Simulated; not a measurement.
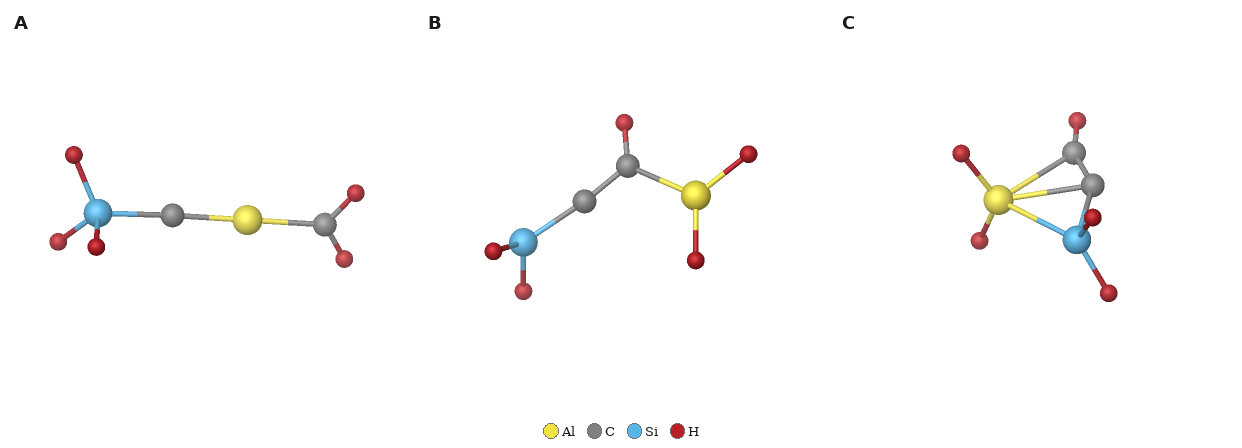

3 stationary structures of one formula. Geometries: PBE-D4/def2-SVP. Electronic energies: PBE-D4/def2-SVP, without zero-point energy. No frequency run is at hand to confirm each as a minimum. Each is one conformer, not always the lowest.

Question: Rank them by energy, lowest first.

Answer: C is lowest; B lies 0.735 eV above it, A lies 3.237 eV above it.

Run times: 3 timed runs behind this (inputs of 9 atoms) took 26 to 58 s of wall time each, on 2 threads of Arm Neoverse V2. The hosts were shared, and the program was a development build.
